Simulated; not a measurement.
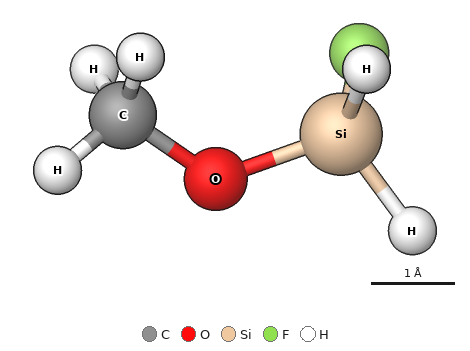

Fig. 1: The structure as given in the input (ball-and-stick view, seen at a tilt). Bond lengths as drawn: C–H 1.09 to 1.10 Å, C–O 1.41 Å, F–Si 1.60 Å, H–Si 1.47 to 1.48 Å and O–Si 1.62 Å.

Geometry relaxation, with input and output: CH₅FOSi (charge +1) (part 1 of 2)

System: CH₅FOSi, charge +1, multiplicity 2.
Method: B3LYP/def2-SVP, UKS.

The geometry comes from this level: PBE0-D4/def2-TZVP. Figures and captions count atoms from 1; the log counts them from 0 in places.

Input file
```yaml
crystal:
  periodic: [false, false, false]
  atoms:
    - {symbol: C, position_ang: [-0.280200, 1.150700, -0.688400]}
    - {symbol: O, position_ang: [-0.743600, -0.064200, -0.138000]}
    - {symbol: Si, position_ang: [0.168900, -1.127700, 0.679900]}
    - {symbol: F, position_ang: [1.202000, -1.865200, -0.290100]}
    - {symbol: H, position_ang: [0.189600, 0.979000, -1.660800]}
    - {symbol: H, position_ang: [-1.135900, 1.813600, -0.823000]}
    - {symbol: H, position_ang: [0.443400, 1.643500, -0.029000]}
    - {symbol: H, position_ang: [-0.748200, -2.141700, 1.231900]}
    - {symbol: H, position_ang: [0.992400, -0.434200, 1.700300]}
basis:
  gaussian:
    orbitals: def2-SVP
total_charge: 1
magnetization:
  spin_polarized: true
  initial_magnetization: 1
hamiltonian:
  xc: {name: B3LYP}
relax: {}
```

Launch command:
```bash
dft run run.yaml --threads 1 --pin off --max-ram 3480MiB --events-out events.jsonl --progress --plain --runs-dir runs
```

What the program printed
```
The last accepted step is kept in runs//last_step.txt (removed where the run ends without a failure and the disk answers)
Functional definition: B3LYP
  name "B3LYP"
  parameter a0 = 0.2
  parameter ax = 0.72
  parameter ac = 0.81
  exchange = (1 - a0 - ax)*slater_x + ax*b88_x + a0*exact_x
  correlation = (1 - ac)*vwn_rpa_c + ac*lyp_c
883 factors; integrals over basis functions are off by at most 3.3e-4 eV
mean field evaluation 1: about -13728.5312 eV, gradient 6.3e1 eV
mean field evaluation 2: about -13655.7870 eV, gradient 1.4e2 eV
mean field evaluation 4: about -13740.8572 eV, gradient 3.1e1 eV
mean field evaluation 8: about -13744.8194 eV, gradient 9.4e-1 eV
mean field evaluation 16: about -13744.8389 eV, gradient 4.9e-3 eV
mean field evaluation 32: about -13744.4917 eV, gradient 5.1e0 eV
mean field -13744.83892647 eV, -505.1135139615 hartree, gradient 1.2e-5 eV, S^2 0.756087; 2 other end points of the search recorded, 0 dependent functions left out
the calculation of the forces begins
reference -13744.83914227 eV, -505.1135218917 hartree; 21, 20 occupied and 64, 65 virtual orbitals, 883 factors
relax step   1: F+E_penalty+E_count = -13744.83892647 eV  Δ(F+E_penalty+E_count) = +0.000e0 eV  max|allowed force component| = 3.705e0 eV/Å  Δτ_max = 0.0000 Å  (59 SCF iters, accepted)
these checks for a lower state are left out or cut short: starts, cluster_reference, orbital_swaps, neighbouring_geometries, increment
883 factors; integrals over basis functions are off by at most 3.5e-4 eV
mean field -13745.30553436 eV, -505.1306614849 hartree, gradient 1.6e-5 eV, S^2 0.755899; 0 other end points of the search recorded, 0 dependent functions left out
[... from here on the field's lines of each further geometry are left out, up to the last ...]
relax step   2: F+E_penalty+E_count = -13745.30553436 eV  Δ(F+E_penalty+E_count) = -4.666e-1 eV  max|allowed force component| = 2.158e0 eV/Å  Δτ_max = 0.1925 Å  (44 SCF iters, accepted)
relax step   3: F+E_penalty+E_count = -13745.51818555 eV  Δ(F+E_penalty+E_count) = -2.127e-1 eV  max|allowed force component| = 8.367e-1 eV/Å  Δτ_max = 0.1947 Å  (43 SCF iters, accepted)
relax step   4: F+E_penalty+E_count = -13745.58402241 eV  Δ(F+E_penalty+E_count) = -6.584e-2 eV  max|allowed force component| = 7.650e-1 eV/Å  Δτ_max = 0.1999 Å  (37 SCF iters, accepted)
relax step   5: F+E_penalty+E_count = -13745.63294876 eV  Δ(F+E_penalty+E_count) = -4.893e-2 eV  max|allowed force component| = 2.573e-1 eV/Å  Δτ_max = 0.1286 Å  (37 SCF iters, accepted)
relax step   6: F+E_penalty+E_count = -13745.64597703 eV  Δ(F+E_penalty+E_count) = -1.303e-2 eV  max|allowed force component| = 2.172e-1 eV/Å  Δτ_max = 0.0811 Å  (37 SCF iters, accepted)
relax step   7: F+E_penalty+E_count = -13745.65157725 eV  Δ(F+E_penalty+E_count) = -5.600e-3 eV  max|allowed force component| = 1.749e-1 eV/Å  Δτ_max = 0.0620 Å  (37 SCF iters, accepted)
relax step   8: F+E_penalty+E_count = -13745.65552024 eV  Δ(F+E_penalty+E_count) = -3.943e-3 eV  max|allowed force component| = 1.157e-1 eV/Å  Δτ_max = 0.0420 Å  (37 SCF iters, accepted)
relax step   9: F+E_penalty+E_count = -13745.66244728 eV  Δ(F+E_penalty+E_count) = -6.927e-3 eV  max|allowed force component| = 2.507e-1 eV/Å  Δτ_max = 0.1291 Å  (36 SCF iters, accepted)
relax step  10: F+E_penalty+E_count = -13745.66842203 eV  Δ(F+E_penalty+E_count) = -5.975e-3 eV  max|allowed force component| = 3.135e-1 eV/Å  Δτ_max = 0.1159 Å  (37 SCF iters, accepted)
relax step  11: F+E_penalty+E_count = -13745.67755182 eV  Δ(F+E_penalty+E_count) = -9.130e-3 eV  max|allowed force component| = 2.357e-1 eV/Å  Δτ_max = 0.0737 Å  (36 SCF iters, accepted)
relax step  12: F+E_penalty+E_count = -13745.68251752 eV  Δ(F+E_penalty+E_count) = -4.966e-3 eV  max|allowed force component| = 2.033e-1 eV/Å  Δτ_max = 0.0532 Å  (37 SCF iters, accepted)
relax step  13: F+E_penalty+E_count = -13745.68938532 eV  Δ(F+E_penalty+E_count) = -6.868e-3 eV  max|allowed force component| = 2.727e-1 eV/Å  Δτ_max = 0.1149 Å  (35 SCF iters, accepted)
relax step  14: F+E_penalty+E_count = -13745.69234133 eV  Δ(F+E_penalty+E_count) = -2.956e-3 eV  max|allowed force component| = 2.081e-1 eV/Å  Δτ_max = 0.0603 Å  (33 SCF iters, accepted)
relax step  15: F+E_penalty+E_count = -13745.69446744 eV  Δ(F+E_penalty+E_count) = -2.126e-3 eV  max|allowed force component| = 6.042e-2 eV/Å  Δτ_max = 0.0360 Å  (34 SCF iters, accepted)
relax step  16: F+E_penalty+E_count = -13745.69491702 eV  Δ(F+E_penalty+E_count) = -4.496e-4 eV  max|allowed force component| = 1.047e-1 eV/Å  Δτ_max = 0.0575 Å  (35 SCF iters, accepted)
relax step  17: F+E_penalty+E_count = -13745.69530217 eV  Δ(F+E_penalty+E_count) = -3.851e-4 eV  max|allowed force component| = 2.478e-2 eV/Å  Δτ_max = 0.0123 Å  (31 SCF iters, accepted)
the calculation of the forces begins
reference -13745.69554984 eV, -505.1449942894 hartree; 21, 20 occupied and 64, 65 virtual orbitals, 883 factors
relax step  18: F+E_penalty+E_count = -13745.69532723 eV  Δ(F+E_penalty+E_count) = -2.506e-5 eV  max|allowed force component| = 9.502e-3 eV/Å  Δτ_max = 0.0069 Å  (30 SCF iters, accepted)
883 factors; integrals over basis functions are off by at most 4.1e-4 eV
mean field evaluation 160: about -13584.1673 eV, gradient 1.6e2 eV
```

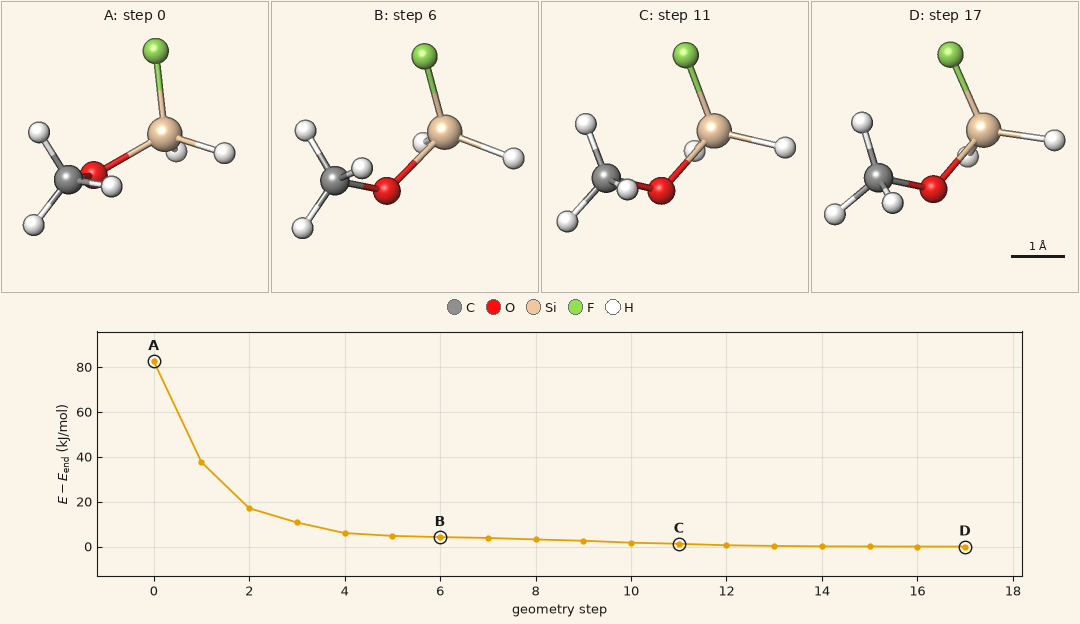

Fig. 2: Frames of the relaxation (ball-and-stick view, seen at a tilt) above the curves, on which the letters mark them (the first geometry is step 0 here and step 1 in the log).

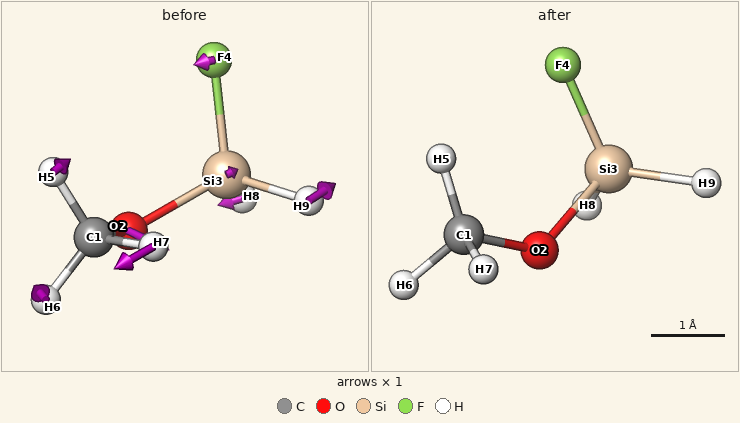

Fig. 3: Before (left) and after (right) the relaxation, at one scale (ball-and-stick view, seen at a tilt). The pink arrows give the displacements, at true length. The atom that moves furthest after the best rigid fit is O2 (0.79 Å). Largest moves by element: O 0.79 Å, H 0.69 Å, F 0.32 Å, Si 0.19 Å, C 0.04 Å. Among the contacts that change: O2–Si3 1.623 → 1.776 Å, C1–O2 1.412 → 1.368 Å, C1–H6 1.091 → 1.124 Å, C1–H7 1.096 → 1.125 Å. Among the angles that change: H6–C1–H7 108.6° → 98.6°, O2–Si3–H9 110.6° → 100.8°, F4–Si3–H9 105.9° → 113.7°. Over 17 geometry steps the energy falls by 82.6 kJ/mol. Largest force component: 3.7 eV/Å at the start, 0.0095 eV/Å at the end. (Atoms are counted from 1 in the order of the input.)

```
mean field -13745.69532723 eV, -505.1449861088 hartree, gradient 1.2e-5 eV, S^2 0.754468; 3 other end points of the search recorded, 0 dependent functions left out
the calculation of the forces begins
reference -13745.69554984 eV, -505.1449942894 hartree; 21, 20 occupied and 64, 65 virtual orbitals, 883 factors
Total energy: -13745.69554984 eV, -505.1449942894 hartree
Atom 0 at    -0.206186     1.137906    -0.732868 Å, force     0.005938    -0.009359     0.000452 eV/Å
Atom 1 at    -0.376462     0.376554     0.390542 Å, force     0.002934    -0.009502     0.003774 eV/Å
Atom 2 at     0.228474    -1.239194     0.814012 Å, force     0.006755     0.000143    -0.008997 eV/Å
Atom 3 at     1.080828    -1.688494    -0.460352 Å, force    -0.000917    -0.000148     0.000427 eV/Å
Atom 4 at     0.407836     0.676693    -1.518294 Å, force    -0.002899     0.003375     0.002545 eV/Å
Atom 5 at    -1.228436     1.449312    -1.082797 Å, force     0.001323     0.007926    -0.000697 eV/Å
Atom 6 at     0.171039     2.143647    -0.398967 Å, force    -0.006467     0.003844    -0.004569 eV/Å
Atom 7 at    -1.041276    -1.978761     0.971832 Å, force    -0.006049     0.000918     0.002050 eV/Å
Atom 8 at     1.052585    -0.923862     1.999691 Å, force    -0.000618     0.002804     0.005015 eV/Å
Dipole moment:    -0.326040     0.574541     0.078483 e Å
```

Trajectory as extended XYZ (Å, eV, eV/Å), 18 frames, from step=1 to step=18
```
9
Properties=species:S:1:pos:R:3:forces:R:3 step=1 energy=-13744.83893
C    -0.2802    1.1507   -0.6884   -1.5894   0.1254  -0.3571
O    -0.7436   -0.0642   -0.1380   -0.3299   2.9298  -0.4785
Si    0.1689   -1.1277    0.6799    1.0648  -3.7049   0.9082
F     1.2020   -1.8652   -0.2901    0.1764   0.2976  -0.2050
H     0.1896    0.9790   -1.6608    0.5606  -0.1903  -0.5734
H    -1.1359    1.8136   -0.8230   -0.2712   0.0640  -0.1018
H     0.4434    1.6435   -0.0290    0.6071  -0.1060   0.2655
H    -0.7482   -2.1417    1.2319   -0.1509  -0.0733   0.1375
H     0.9924   -0.4342    1.7003   -0.0676   0.6576   0.4046
9
Properties=species:S:1:pos:R:3:forces:R:3 step=2 energy=-13745.30553
C    -0.2883    1.1693   -0.7092   -0.6807  -0.2179  -0.2132
O    -0.7418    0.0261    0.0038    0.2310   1.9520  -0.4018
Si    0.1613   -1.1869    0.7118    1.1966  -2.1575   0.2215
F     1.2747   -1.7209   -0.3290   -0.4834   0.3879   0.3465
H     0.0972    0.8766   -1.7196    0.0909  -0.0924   0.2384
H    -1.1245    1.8744   -0.8037    0.0402  -0.0242   0.0672
H     0.5781    1.6339   -0.1663   -0.1215  -0.2355  -0.1340
H    -0.7520   -2.2632    1.1749   -0.0011   0.1718  -0.1421
H     0.8838   -0.4555    1.8201   -0.2720   0.2158   0.0177
9
Properties=species:S:1:pos:R:3:forces:R:3 step=3 energy=-13745.51819
C    -0.3014    1.1801   -0.7224    0.0585  -0.8306   0.0776
O    -0.6769    0.1267    0.1574    0.2654   0.8367  -0.6418
Si    0.1987   -1.2521    0.7382    0.6861  -0.1959   0.0690
F     1.3141   -1.6412   -0.3619   -0.5694   0.1940   0.4810
H     0.0407    0.7638   -1.7131   -0.1764   0.1269   0.4689
H    -1.1279    1.8979   -0.7923    0.0650   0.0348   0.0450
H     0.6318    1.6442   -0.2874   -0.3003  -0.0152  -0.1178
H    -0.7842   -2.3106    1.0733    0.0915   0.1395  -0.1721
H     0.7934   -0.4549    1.8910   -0.1205  -0.2902  -0.2098
9
Properties=species:S:1:pos:R:3:forces:R:3 step=4 energy=-13745.58402
C    -0.3017    1.1416   -0.7220   -0.5052   0.7160  -0.7385
O    -0.5897    0.2003    0.2000    0.0162  -0.5936   0.7650
Si    0.2327   -1.2374    0.8073   -0.0355  -0.0295   0.1840
F     1.3336   -1.5506   -0.3048    0.0660  -0.0699  -0.0022
H    -0.0645    0.6990   -1.7205    0.2569  -0.0703   0.0975
H    -1.1319    1.8579   -0.7707    0.0480   0.1732  -0.0538
H     0.6419    1.6941   -0.4419    0.0824  -0.1509  -0.0190
H    -0.8522   -2.2604    0.9003    0.2627   0.2812   0.0072
H     0.8202   -0.5909    2.0351   -0.1914  -0.2562  -0.2403
```

Timing: the run behind this (9 atoms in its input) took 2.8 min of wall time on one thread of Arm Neoverse N1. The host was shared with other jobs. The program was a development build.
